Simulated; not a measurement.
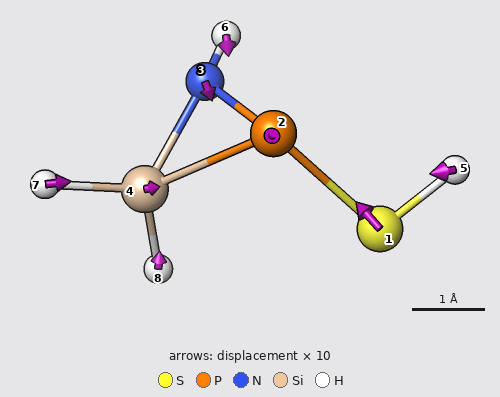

This is a relaxation of SiPNH$_{4}$S. The starting structure is drawn; purple arrows show the displacements, magnified 10 times. The two geometries are superimposed by the best rigid fit.

The picture is a ball-and-stick view, seen face on.

The start comes from PBE-D4/def2-SVP.

These are results of an electronic-structure code, RKS PBE0-D4/def2-TZVP, not measurements.

The input:
```yaml
crystal:
  periodic: [false, false, false]
  atoms:
    - {symbol: S, position_ang: [-1.538672, 1.262969, -0.978505]}
    - {symbol: P, position_ang: [0.603478, 0.804995, -0.767457]}
    - {symbol: N, position_ang: [0.857460, 0.143869, 0.858915]}
    - {symbol: Si, position_ang: [0.376586, -1.286988, 0.002484]}
    - {symbol: H, position_ang: [-1.346535, 2.612980, -0.935328]}
    - {symbol: H, position_ang: [0.737190, 0.598312, 1.767683]}
    - {symbol: H, position_ang: [1.411012, -2.355314, -0.177434]}
    - {symbol: H, position_ang: [-1.008218, -1.838024, 0.173841]}
basis:
  gaussian: {orbitals: def2-TZVP}
hamiltonian: {xc: pbe0, dispersion: d4}
relax: {f_tol: 0.005, max_steps: 150}
```

Run as
```bash
dft run in.yaml --threads 2 --pin off --events-out ev --progress --plain --max-ram 4352MiB
```

> What did the optimiser do to the structure, and how much energy did it gain?

The atom that moves furthest after the best rigid fit is S1 (0.055 Å). By element the largest moves are S 0.055 Å, H 0.042 Å, N 0.031 Å, P 0.029 Å, Si 0.024 Å. Some distances before and after: S1–P2 2.201 → 2.148 Å, P2–Si4 2.241 → 2.197 Å, P2–N3 1.774 → 1.740 Å, N3–Si4 1.736 → 1.704 Å. Over 7 accepted moves (9 points after the start) the energy falls by 0.072 eV. Largest force component: 0.79 eV/Å at the start, 0.0039 eV/Å at the end. The line search rejected the trial steps at points 5, 7 of the run, counted from 0.

The PBE0-D4/def2-TZVP relaxation behind this (8 atoms in its input) took 38 s of wall time on 2 threads of Arm Neoverse V2. The host was shared with other jobs. The program was a development build.
